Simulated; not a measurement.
**Hf2NO2: geometry relaxation (part 1 of 3)**

Hf2NO2 (slab, 5 atoms in the cell), computed with DFT PBE+D3(BJ), scalar-relativistic, plane waves, PAW, no spin polarisation.

Figures and captions count atoms from 1; the log counts them from 0 in places.

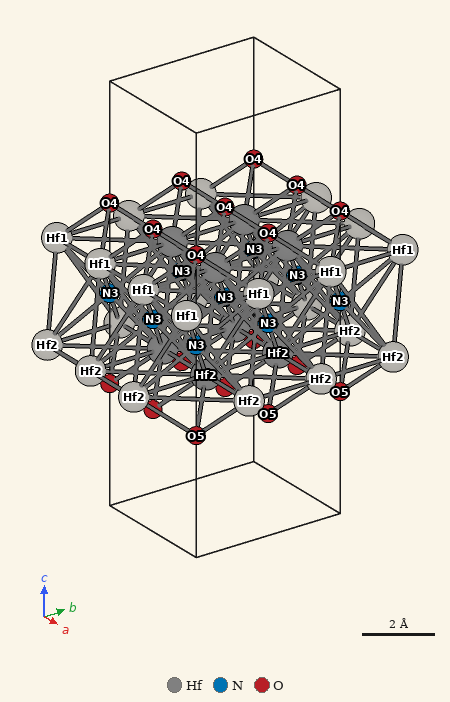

The input geometry (ball-and-stick view of the 2 × 2 repeat of the cell, with the vacuum cut short, seen slightly off an axis; neighbours outside the cell are drawn fainter; atoms are numbered from 1 in the order of the input). An atom can appear more than once, as a periodic image.

The input:
```yaml
crystal:
  lattice:
    - [3.2447, 0.0, 0.0]
    - [-1.62235, 2.8099926277, 0.0]
    - [0.0, 0.0, 34.0]
  atoms:
    - { symbol: Hf, position: [0.3333333333, 0.6666666667, 0.538481848] }
    - { symbol: Hf, position: [0.6666666667, 0.3333333333, 0.461518152] }
    - { symbol: "N", position: [0.0, 0.0, 0.5] }
    - { symbol: O, position: [0.0, 0.0, 0.5761879212] }
    - { symbol: O, position: [0.0, 0.0, 0.4238120788] }
  periodic: [true, true, false]
basis:
  ecutwfc: 420
kpoints:
  mp_grid: { grid: [6, 6, 1] }
hamiltonian:
  xc: pbe
  dispersion: d3bj
scf:
  occupations: { method: gaussian, width: 0.1 }
output:
  forces: true
  stress: true
  eigenvalues: true
relax:
  adjacent_minimum: "off"
  f_tol: 0.05
  max_steps: 80
  cell: { stress_2d_tol: 0.02 }
```

Machine: 2 threads of Arm Neoverse V2, 24 GiB of memory available, shared host.

Command:
```bash
dft run input.yaml --threads 2 --pin off --max-ram 5120MiB --backend cpu --events-out ev --progress --plain --runs-dir out
```

The program's output:
```
Engine: dft, aarch64-unknown-linux-gnu
Pseudopotentials: kind: paw
Pseudopotential: Hf, paw, valence charge 26, recommended cutoff 420 eV (normal), Hf.paw
Pseudopotential: N, paw, valence charge 5, recommended cutoff 420 eV (normal), N.paw
Pseudopotential: O, paw, valence charge 6, recommended cutoff 420 eV (normal), O.paw
Functional definition: PBE
  parameter kappa = 0.804
  parameter beta = 0.06672455060314922
  exchange = pbe_x(kappa = kappa, mu = beta*pi^2/3)
  correlation = pbe_c(beta = beta)
Crystal: 5 atoms, lattice volume = 309.998 Å³
Basis set: ecut = 420 eV, 6173 PW (Γ), exchange–correlation on 48×48×480 points (8 copies of the dense FFT grid, shifted against one another)
Bands: 42, of which v1, the nominal top of the filled ones, is band 35 counted from 1 (34 counted from 0)
Symmetry: 12 space group operations
Space group: P-3m1 (ITA 164), of the structure as read, at distance tolerance 6.8e-5 Å
k-points: 7 of 36
Non-local potential: Hf, projectors of the file, l = 0: 3, l = 1: 2, l = 2: 2, l = 3: 3
Non-local potential: N, projectors of the file, l = 0: 2, l = 1: 2, l = 2: 1
Non-local potential: O, projectors of the file, l = 0: 2, l = 1: 2, l = 2: 1
PAW form: soft (Blöchl's): semilocal exchange-correlation on the pseudo side does not see the compensation charge
PAW one-centre angular grid: Hf, 590 points (default); XC on 64 Gauss nodes
PAW one-centre angular grid: N, 110 points (default); XC on 64 Gauss nodes
PAW one-centre angular grid: O, 110 points (default); XC on 64 Gauss nodes
Initial density: superposition of atomic densities (neutral atoms: chi_scale 0, normalization atom), corrected by the library's trained network
Initial wavefunctions: pseudopotential atomic-orbital guess
Functional: x = pbe(κ = 0.804, μ = 0.2195149727645171), c = pbe(β = 0.06672455060314922)
SCF iter   1: F=—  HF=-32967.979487 eV  |F-HF|=—  |Δ(HF+E_count)|=         —  Δρ=2.77e-3  dr2=1.13e-2  ethr=1.77e-3  ⟨swp⟩=12.1  Hψ=1901  notcnv=0
preconditioner: auto → LDOS  [metal: Δε(μ)=0.078 eV  Ē_g=17.427 eV  σ=0.100 eV  W_gap=0.41  n_scr=22 (ndim 8)  ℏωp=17.0 eV  f_vac=0.775  D(μ)=5.39/eV (n_scr^D=18)  β→1.0]
SCF iter   2: F=—  HF=-32967.982565 eV  |F-HF|=—  |Δ(HF+E_count)|=   3.08e-3  Δρ=1.20e-3  dr2=4.13e-3  ethr=1.64e-5  ⟨swp⟩=4.1  Hψ=981  notcnv=0  defer=9
SCF iter   3: F=—  HF=-32967.982250 eV  |F-HF|=—  |Δ(HF+E_count)|=   3.15e-4  Δρ=3.22e-4  dr2=5.26e-4  ethr=5.99e-6  ⟨swp⟩=3.0  Hψ=545  notcnv=0  defer=9
SCF iter   4: F=—  HF=-32967.982232 eV  |F-HF|=—  |Δ(HF+E_count)|=   1.81e-5  Δρ=1.97e-4  dr2=1.95e-4  ethr=7.63e-7  ⟨swp⟩=4.0  Hψ=781  notcnv=0  defer=9
SCF iter   5: F=—  HF=-32967.982226 eV  |F-HF|=—  |Δ(HF+E_count)|=   6.21e-6  Δρ=1.24e-4  dr2=7.71e-5  ethr=2.83e-7  ⟨swp⟩=3.3  Hψ=680  notcnv=0  defer=9
SCF iter   6: F=—  HF=-32967.982192 eV  |F-HF|=—  |Δ(HF+E_count)|=   3.36e-5  Δρ=3.96e-5  dr2=1.34e-5  ethr=1.12e-7  ⟨swp⟩=2.6  Hψ=398  notcnv=0  defer=9
SCF iter   7: F=—  HF=-32967.982196 eV  |F-HF|=—  |Δ(HF+E_count)|=   3.55e-6  Δρ=1.73e-5  dr2=1.25e-6  ethr=1.94e-8  ⟨swp⟩=3.3  Hψ=613  notcnv=0  defer=9
SCF iter   8: F=—  HF=-32967.982199 eV  |F-HF|=—  |Δ(HF+E_count)|=   3.09e-6  Δρ=7.87e-6  dr2=1.29e-7  ethr=1.81e-9  ⟨swp⟩=3.1  Hψ=644  notcnv=0  defer=9
SCF iter   9: F=-32967.982199 eV  HF=-32967.982199 eV  |F-HF|=2.07e-7  |Δ(HF+E_count)|=   3.39e-7  Δρ=2.70e-6  dr2=2.52e-8  ethr=1.45e-10  ⟨swp⟩=19.1  Hψ=2255  notcnv=0
SCF 1 converged in 9 iterations: F = -32967.982199 eV  dr2 = 2.52e-8
  greatest PAW one-centre occupation: 0.999 electrons in one spin orbital (limit 2), on the Hf atom at site 1 (counted from 0), in its partial waves of l = 0
relax step   1: F+E_penalty+E_count = -32967.98219946 eV  Δ(F+E_penalty+E_count) = +0.000e0 eV  max|allowed force component| = 4.336e0 eV/Å  Δτ_max = 0.0000 Å  P = -14.725 N/m  Ω = 309.998 Å³  fix = [c, alpha, beta]  reactions: c -0.000 N/m  (9 SCF iters, dr2 threshold 1.00e-7 eV, accepted)
Crystal: 5 atoms, lattice volume = 296.106 Å³
Basis set: ecut = 420 eV, 5789 PW (Γ), exchange–correlation on 48×48×480 points (8 copies of the dense FFT grid, shifted against one another)
Initial density: handed on by an earlier stage of this run
Initial wavefunctions: those handed on with the density
iter 1 solved again at ethr=1.63e-3 eV; its pass at ethr=3.10e-3 eV (dr2=1.12e0 eV) is discarded
SCF iter   1: F=—  HF=-32969.204087 eV  |F-HF|=—  |Δ(HF+E_count)|=         —  Δρ=1.54e-2  dr2=1.14e0  ethr=1.63e-3  ⟨swp⟩=3.0  Hψ=2241  notcnv=0  defer=1
preconditioner: auto → LDOS  [insulator: Δε(μ)=0.157 eV  Ē_g=17.907 eV  σ=0.100 eV  W_gap=0.67  n_scr=22 (ndim 8)  ℏωp=17.4 eV  f_vac=0.771  D(μ)=3.71/eV (n_scr^D=16)  ε∞_Penn≈1.9  β→1.0]
SCF iter   2: F=—  HF=-32968.883135 eV  |F-HF|=—  |Δ(HF+E_count)|=   3.21e-1  Δρ=1.09e-2  dr2=2.35e-1  ethr=1.63e-3  ⟨swp⟩=5.7  Hψ=712  notcnv=0  defer=4
SCF iter   3: F=—  HF=-32968.851218 eV  |F-HF|=—  |Δ(HF+E_count)|=   3.19e-2  Δρ=2.05e-3  dr2=5.18e-2  ethr=3.40e-4  ⟨swp⟩=3.6  Hψ=767  notcnv=0  defer=11
SCF iter   4: F=—  HF=-32968.844659 eV  |F-HF|=—  |Δ(HF+E_count)|=   6.56e-3  Δρ=1.24e-3  dr2=7.55e-3  ethr=7.51e-5  ⟨swp⟩=3.1  Hψ=635  notcnv=0  defer=12
SCF iter   5: F=—  HF=-32968.843676 eV  |F-HF|=—  |Δ(HF+E_count)|=   9.84e-4  Δρ=4.10e-4  dr2=8.96e-4  ethr=1.09e-5  ⟨swp⟩=3.3  Hψ=734  notcnv=0  defer=15
SCF iter   6: F=—  HF=-32968.843491 eV  |F-HF|=—  |Δ(HF+E_count)|=   1.85e-4  Δρ=2.23e-4  dr2=1.74e-4  ethr=1.30e-6  ⟨swp⟩=2.9  Hψ=616  notcnv=0  defer=15
SCF iter   7: F=—  HF=-32968.843439 eV  |F-HF|=—  |Δ(HF+E_count)|=   5.19e-5  Δρ=8.85e-5  dr2=1.41e-5  ethr=2.52e-7  ⟨swp⟩=3.3  Hψ=670  notcnv=0  defer=16
SCF iter   8: F=—  HF=-32968.843476 eV  |F-HF|=—  |Δ(HF+E_count)|=   3.74e-5  Δρ=1.98e-5  dr2=7.43e-7  ethr=2.04e-8  ⟨swp⟩=3.6  Hψ=666  notcnv=0  defer=16
SCF iter   9: F=-32968.843481 eV  HF=-32968.843480 eV  |F-HF|=1.37e-6  |Δ(HF+E_count)|=   3.28e-6  Δρ=6.87e-6  dr2=7.08e-8  ethr=7.25e-10  ⟨swp⟩=21.3  Hψ=2133  notcnv=0
SCF 2 converged in 9 iterations: F = -32968.843481 eV  dr2 = 7.08e-8
relax step   2: F+E_penalty+E_count = -32968.84348100 eV  Δ(F+E_penalty+E_count) = -8.613e-1 eV  max|allowed force component| = 2.484e0 eV/Å  Δτ_max = 0.1947 Å  P = -1.711 N/m  Ω = 296.106 Å³  energy of the carried Pulay correction = +1.046e-2 eV  fix = [c, alpha, beta]  reactions: c -0.000 N/m  (9 SCF iters, dr2 threshold 5.00e-7 eV, accepted)
Crystal: 5 atoms, lattice volume = 288.346 Å³
Basis set: ecut = 420 eV, 5597 PW (Γ), exchange–correlation on 48×48×480 points (8 copies of the dense FFT grid, shifted against one another)
iter 1 solved again at ethr=3.18e-4 eV; its pass at ethr=3.10e-3 eV (dr2=2.19e-1 eV) is discarded
SCF iter   1: F=—  HF=-32969.127782 eV  |F-HF|=—  |Δ(HF+E_count)|=         —  Δρ=4.95e-3  dr2=2.12e-1  ethr=3.18e-4  ⟨swp⟩=3.0  Hψ=2032  notcnv=0
preconditioner: auto → LDOS  [metal: Δε(μ)=0.014 eV  Ē_g=17.820 eV  σ=0.100 eV  W_gap=0.08  n_scr=22 (ndim 8)  ℏωp=17.6 eV  f_vac=0.774  D(μ)=5.65/eV (n_scr^D=20)  β→1.0]
SCF iter   2: F=—  HF=-32969.077242 eV  |F-HF|=—  |Δ(HF+E_count)|=   5.05e-2  Δρ=4.04e-3  dr2=6.18e-2  ethr=3.08e-4  ⟨swp⟩=3.1  Hψ=564  notcnv=0
SCF iter   3: F=—  HF=-32969.073445 eV  |F-HF|=—  |Δ(HF+E_count)|=   3.80e-3  Δρ=1.30e-3  dr2=2.33e-2  ethr=8.95e-5  ⟨swp⟩=3.0  Hψ=675  notcnv=0
SCF iter   4: F=—  HF=-32969.070145 eV  |F-HF|=—  |Δ(HF+E_count)|=   3.30e-3  Δρ=7.83e-4  dr2=2.61e-3  ethr=3.37e-5  ⟨swp⟩=3.3  Hψ=550  notcnv=0
SCF iter   5: F=—  HF=-32969.069704 eV  |F-HF|=—  |Δ(HF+E_count)|=   4.41e-4  Δρ=2.75e-4  dr2=2.08e-4  ethr=3.78e-6  ⟨swp⟩=3.0  Hψ=682  notcnv=0  defer=5
SCF iter   6: F=—  HF=-32969.069618 eV  |F-HF|=—  |Δ(HF+E_count)|=   8.68e-5  Δρ=1.43e-4  dr2=3.41e-5  ethr=3.02e-7  ⟨swp⟩=3.3  Hψ=690  notcnv=0  defer=5
SCF iter   7: F=—  HF=-32969.069625 eV  |F-HF|=—  |Δ(HF+E_count)|=   7.27e-6  Δρ=8.73e-5  dr2=9.31e-6  ethr=4.94e-8  ⟨swp⟩=3.0  Hψ=690  notcnv=0  defer=5
SCF iter   8: F=—  HF=-32969.069651 eV  |F-HF|=—  |Δ(HF+E_count)|=   2.58e-5  Δρ=2.62e-5  dr2=8.90e-7  ethr=1.35e-8  ⟨swp⟩=3.3  Hψ=592  notcnv=0  defer=5
SCF iter   9: F=-32969.069655 eV  HF=-32969.069654 eV  |F-HF|=6.43e-7  |Δ(HF+E_count)|=   3.48e-6  Δρ=8.82e-6  dr2=1.87e-7  ethr=7.25e-10  ⟨swp⟩=15.7  Hψ=2117  notcnv=0
the search or the solves at the SCF's close seem to have found levels that the self-consistency loop had missed (the run counts 1). By its estimate they hold under 1e-12 electrons; where the run keeps them, the occupations were computed again with them
SCF 3 converged in 9 iterations: F = -32969.069655 eV  dr2 = 1.87e-7
relax step   3: F+E_penalty+E_count = -32969.06965472 eV  Δ(F+E_penalty+E_count) = -2.262e-1 eV  max|allowed force component| = 5.649e-1 eV/Å  Δτ_max = 0.0790 Å  P = -0.844 N/m  Ω = 288.346 Å³  energy of the carried Pulay correction = +1.652e-2 eV  fix = [c, alpha, beta]  reactions: c -0.000 N/m  (9 SCF iters, dr2 threshold 5.00e-7 eV, accepted)
Crystal: 5 atoms, lattice volume = 289.317 Å³
iter 1 solved again at ethr=3.25e-5 eV; its pass at ethr=3.10e-3 eV (dr2=2.25e-2 eV) is discarded
SCF iter   1: F=—  HF=-32969.107717 eV  |F-HF|=—  |Δ(HF+E_count)|=         —  Δρ=2.74e-3  dr2=2.17e-2  ethr=3.25e-5  ⟨swp⟩=3.6  Hψ=1745  notcnv=0
preconditioner: auto → LDOS  [metal: Δε(μ)=0.054 eV  Ē_g=17.905 eV  σ=0.100 eV  W_gap=0.30  n_scr=22 (ndim 8)  ℏωp=17.6 eV  f_vac=0.777  D(μ)=5.36/eV (n_scr^D=18)  β→1.0]
SCF iter   2: F=—  HF=-32969.101998 eV  |F-HF|=—  |Δ(HF+E_count)|=   5.72e-3  Δρ=1.20e-3  dr2=3.38e-3  ethr=3.14e-5  ⟨swp⟩=3.0  Hψ=552  notcnv=0
SCF iter   3: F=—  HF=-32969.101970 eV  |F-HF|=—  |Δ(HF+E_count)|=   2.76e-5  Δρ=3.34e-4  dr2=8.42e-4  ethr=4.90e-6  ⟨swp⟩=3.9  Hψ=702  notcnv=0
SCF iter   4: F=—  HF=-32969.101917 eV  |F-HF|=—  |Δ(HF+E_count)|=   5.34e-5  Δρ=1.28e-4  dr2=1.96e-4  ethr=1.22e-6  ⟨swp⟩=3.3  Hψ=456  notcnv=0
SCF iter   5: F=—  HF=-32969.101829 eV  |F-HF|=—  |Δ(HF+E_count)|=   8.81e-5  Δρ=9.07e-5  dr2=2.95e-5  ethr=2.84e-7  ⟨swp⟩=3.1  Hψ=580  notcnv=0
SCF iter   6: F=—  HF=-32969.101829 eV  |F-HF|=—  |Δ(HF+E_count)|=  8.00e-10  Δρ=2.84e-5  dr2=2.03e-6  ethr=4.27e-8  ⟨swp⟩=3.3  Hψ=732  notcnv=0
SCF iter   7: F=—  HF=-32969.101831 eV  |F-HF|=—  |Δ(HF+E_count)|=   2.64e-6  Δρ=1.77e-5  dr2=5.29e-7  ethr=7.25e-10  ⟨swp⟩=16.4  Hψ=2122  notcnv=0
SCF iter   8: F=-32969.101833 eV  HF=-32969.101832 eV  |F-HF|=6.94e-7  |Δ(HF+E_count)|=   5.47e-7  Δρ=7.84e-6  dr2=7.41e-8  ethr=7.25e-10  ⟨swp⟩=8.1  Hψ=1582  notcnv=0
SCF 4 converged in 8 iterations: F = -32969.101833 eV  dr2 = 7.41e-8
relax step   4: F+E_penalty+E_count = -32969.10183251 eV  Δ(F+E_penalty+E_count) = -3.218e-2 eV  max|allowed force component| = 5.935e-2 eV/Å  Δτ_max = 0.0488 Å  P = -0.422 N/m  Ω = 289.317 Å³  energy of the carried Pulay correction = +1.575e-2 eV  fix = [c, alpha, beta]  reactions: c -0.000 N/m  (8 SCF iters, dr2 threshold 5.00e-7 eV, accepted)
Crystal: 5 atoms, lattice volume = 289.092 Å³
iter 1 solved again at ethr=6.23e-7 eV; its pass at ethr=3.10e-3 eV (dr2=4.30e-4 eV) is discarded
SCF iter   1: F=—  HF=-32969.102894 eV  |F-HF|=—  |Δ(HF+E_count)|=         —  Δρ=4.10e-4  dr2=3.94e-4  ethr=6.23e-7  ⟨swp⟩=4.0  Hψ=1586  notcnv=0
preconditioner: auto → LDOS  [metal: Δε(μ)=0.051 eV  Ē_g=17.910 eV  σ=0.100 eV  W_gap=0.28  n_scr=22 (ndim 8)  ℏωp=17.6 eV  f_vac=0.776  D(μ)=5.39/eV (n_scr^D=18)  β→1.0]
SCF iter   2: F=—  HF=-32969.102779 eV  |F-HF|=—  |Δ(HF+E_count)|=   1.15e-4  Δρ=1.57e-4  dr2=4.98e-5  ethr=5.71e-7  ⟨swp⟩=3.1  Hψ=622  notcnv=0
SCF iter   3: F=—  HF=-32969.102767 eV  |F-HF|=—  |Δ(HF+E_count)|=   1.25e-5  Δρ=4.45e-5  dr2=9.95e-6  ethr=7.21e-8  ⟨swp⟩=3.7  Hψ=668  notcnv=0
SCF iter   4: F=—  HF=-32969.102768 eV  |F-HF|=—  |Δ(HF+E_count)|=   1.17e-6  Δρ=1.65e-5  dr2=2.35e-6  ethr=1.44e-8  ⟨swp⟩=3.6  Hψ=633  notcnv=0
SCF iter   5: F=—  HF=-32969.102768 eV  |F-HF|=—  |Δ(HF+E_count)|=   3.57e-7  Δρ=1.15e-5  dr2=7.03e-7  ethr=3.40e-9  ⟨swp⟩=3.1  Hψ=704  notcnv=0
SCF iter   6: F=-32969.102769 eV  HF=-32969.102768 eV  |F-HF|=3.93e-7  |Δ(HF+E_count)|=   9.08e-8  Δρ=4.76e-6  dr2=7.99e-8  ethr=3.19e-10  ⟨swp⟩=14.7  Hψ=2032  notcnv=0
SCF 5 converged in 6 iterations: F = -32969.102769 eV  dr2 = 7.99e-8
relax step   5: F+E_penalty+E_count = -32969.10276868 eV  Δ(F+E_penalty+E_count) = -9.362e-4 eV  max|allowed force component| = 8.992e-3 eV/Å  Δτ_max = 0.0060 Å  P = -0.138 N/m  Ω = 289.092 Å³  energy of the carried Pulay correction = +1.593e-2 eV  fix = [c, alpha, beta]  reactions: c -0.000 N/m  (6 SCF iters, dr2 threshold 2.20e-7 eV, accepted)
Crystal: 5 atoms, lattice volume = 288.897 Å³
iter 1 solved again at ethr=2.82e-8 eV; its pass at ethr=3.10e-3 eV (dr2=1.95e-5 eV) is discarded
SCF iter   1: F=—  HF=-32969.102909 eV  |F-HF|=—  |Δ(HF+E_count)|=         —  Δρ=6.35e-5  dr2=1.57e-5  ethr=2.82e-8  ⟨swp⟩=3.4  Hψ=1788  notcnv=0
preconditioner: auto → LDOS  [metal: Δε(μ)=0.049 eV  Ē_g=17.913 eV  σ=0.100 eV  W_gap=0.27  n_scr=22 (ndim 8)  ℏωp=17.6 eV  f_vac=0.776  D(μ)=5.41/eV (n_scr^D=18)  β→1.0]
SCF iter   2: F=—  HF=-32969.102942 eV  |F-HF|=—  |Δ(HF+E_count)|=   3.28e-5  Δρ=3.00e-5  dr2=1.53e-6  ethr=2.27e-8  ⟨swp⟩=2.9  Hψ=498  notcnv=0
SCF iter   3: F=—  HF=-32969.102946 eV  |F-HF|=—  |Δ(HF+E_count)|=   3.40e-6  Δρ=1.00e-5  dr2=5.77e-7  ethr=2.21e-9  ⟨swp⟩=3.9  Hψ=707  notcnv=0
SCF iter   4: F=—  HF=-32969.102946 eV  |F-HF|=—  |Δ(HF+E_count)|=   2.91e-7  Δρ=4.54e-6  dr2=1.20e-7  ethr=8.36e-10  ⟨swp⟩=3.6  Hψ=568  notcnv=0
SCF iter   5: F=—  HF=-32969.102946 eV  |F-HF|=—  |Δ(HF+E_count)|=   1.34e-7  Δρ=2.29e-6  dr2=1.83e-8  ethr=3.02e-11  ⟨swp⟩=10.3  Hψ=2206  notcnv=0
SCF iter   6: F=-32969.102946 eV  HF=-32969.102946 eV  |F-HF|=5.55e-8  |Δ(HF+E_count)|=   5.13e-8  Δρ=8.75e-7  dr2=2.08e-9  ethr=2.65e-11  ⟨swp⟩=7.1  Hψ=1447  notcnv=0
SCF 6 converged in 6 iterations: F = -32969.102946 eV  dr2 = 2.08e-9
relax step   6: F+E_penalty+E_count = -32969.10294611 eV  Δ(F+E_penalty+E_count) = -1.774e-4 eV  max|allowed force component| = 2.998e-3 eV/Å  Δτ_max = 0.0003 Å  P = +0.024 N/m  Ω = 288.897 Å³  energy of the carried Pulay correction = +1.608e-2 eV  fix = [c, alpha, beta]  reactions: c +0.000 N/m  (6 SCF iters, dr2 threshold 2.08e-8 eV, accepted)
Crystal: 5 atoms, lattice volume = 288.926 Å³
iter 1 solved again at ethr=4.91e-10 eV; its pass at ethr=3.10e-3 eV (dr2=3.39e-7 eV) is discarded
SCF iter   1: F=—  HF=-32969.102884 eV  |F-HF|=—  |Δ(HF+E_count)|=         —  Δρ=9.70e-6  dr2=3.22e-7  ethr=4.91e-10  ⟨swp⟩=4.0  Hψ=1970  notcnv=0
SCF iter   2: F=—  HF=-32969.102924 eV  |F-HF|=—  |Δ(HF+E_count)|=   4.03e-5  Δρ=4.15e-6  dr2=2.68e-8  ethr=4.66e-10  ⟨swp⟩=3.1  Hψ=558  notcnv=0
SCF iter   3: F=—  HF=-32969.102924 eV  |F-HF|=—  |Δ(HF+E_count)|=   2.23e-7  Δρ=1.33e-6  dr2=1.09e-8  ethr=3.88e-11  ⟨swp⟩=3.3  Hψ=699  notcnv=0
SCF iter   4: F=—  HF=-32969.102924 eV  |F-HF|=—  |Δ(HF+E_count)|=   1.62e-8  Δρ=7.53e-7  dr2=2.62e-9  ethr=1.57e-11  ⟨swp⟩=3.0  Hψ=655  notcnv=0
SCF iter   5: F=-32969.102924 eV  HF=-32969.102924 eV  |F-HF|=6.80e-9  |Δ(HF+E_count)|=   8.99e-9  Δρ=2.66e-7  dr2=5.49e-10  ethr=1.00e-12  ⟨swp⟩=8.0  Hψ=2094  notcnv=0
SCF 7 converged in 5 iterations: F = -32969.102924 eV  dr2 = 5.49e-10
relax step   7: F+E_penalty+E_count = -32969.10292410 eV  Δ(F+E_penalty+E_count) = +2.201e-5 eV  max|allowed force component| = 2.681e-4 eV/Å  Δτ_max = 0.0001 Å  P = -0.000 N/m  Ω = 288.926 Å³  energy of the carried Pulay correction = +1.606e-2 eV  fix = [c, alpha, beta]  reactions: c -0.000 N/m  (5 SCF iters, dr2 threshold 6.15e-10 eV, accepted)
Initial wavefunctions: pseudopotential atomic-orbital guess (no wavefunctions were taken with the density)
iter 1 solved again at ethr=2.87e-7 eV; its pass at ethr=3.10e-3 eV (dr2=1.98e-4 eV) is discarded
SCF iter   1: F=—  HF=-32969.091996 eV  |F-HF|=—  |Δ(HF+E_count)|=         —  Δρ=1.98e-4  dr2=1.54e-5  ethr=2.87e-7  ⟨swp⟩=6.9  Hψ=3275  notcnv=0
SCF iter   2: F=—  HF=-32969.092067 eV  |F-HF|=—  |Δ(HF+E_count)|=   7.02e-5  Δρ=8.22e-5  dr2=1.41e-5  ethr=2.23e-8  ⟨swp⟩=3.1  Hψ=723  notcnv=0
SCF iter   3: F=—  HF=-32969.092065 eV  |F-HF|=—  |Δ(HF+E_count)|=   1.12e-6  Δρ=2.86e-5  dr2=1.57e-6  ethr=2.05e-8  ⟨swp⟩=2.7  Hψ=555  notcnv=0
SCF iter   4: F=—  HF=-32969.091966 eV  |F-HF|=—  |Δ(HF+E_count)|=   9.99e-5  Δρ=7.20e-6  dr2=2.59e-7  ethr=2.27e-9  ⟨swp⟩=3.9  Hψ=898  notcnv=0
SCF iter   5: F=—  HF=-32969.091966 eV  |F-HF|=—  |Δ(HF+E_count)|=   3.60e-7  Δρ=4.13e-6  dr2=8.52e-8  ethr=3.76e-10  ⟨swp⟩=2.4  Hψ=475  notcnv=0
SCF iter   6: F=—  HF=-32969.091966 eV  |F-HF|=—  |Δ(HF+E_count)|=   4.70e-8  Δρ=1.04e-6  dr2=7.38e-9  ethr=1.23e-10  ⟨swp⟩=3.1  Hψ=565  notcnv=0
SCF iter   7: F=—  HF=-32969.091966 eV  |F-HF|=—  |Δ(HF+E_count)|=   1.78e-8  Δρ=4.96e-7  dr2=5.44e-10  ethr=1.07e-11  ⟨swp⟩=3.1  Hψ=652  notcnv=0
SCF iter   8: F=—  HF=-32969.091966 eV  |F-HF|=—  |Δ(HF+E_count)|=   1.49e-8  Δρ=2.73e-7  dr2=2.16e-10  ethr=1.00e-12  ⟨swp⟩=3.3  Hψ=652  notcnv=0
SCF iter   9: F=—  HF=-32969.091966 eV  |F-HF|=—  |Δ(HF+E_count)|=  2.62e-10  Δρ=1.00e-7  dr2=1.52e-11  ethr=1.00e-12  ⟨swp⟩=2.9  Hψ=627  notcnv=0
SCF iter  10: F=-32969.091966 eV  HF=-32969.091966 eV  |F-HF|=2.18e-10  |Δ(HF+E_count)|=  8.22e-10  Δρ=3.25e-8  dr2=2.11e-12  ethr=1.00e-12  ⟨swp⟩=15.0  Hψ=2445  notcnv=0
SCF 8 converged in 10 iterations: F = -32969.091966 eV  dr2 = 2.11e-12
```
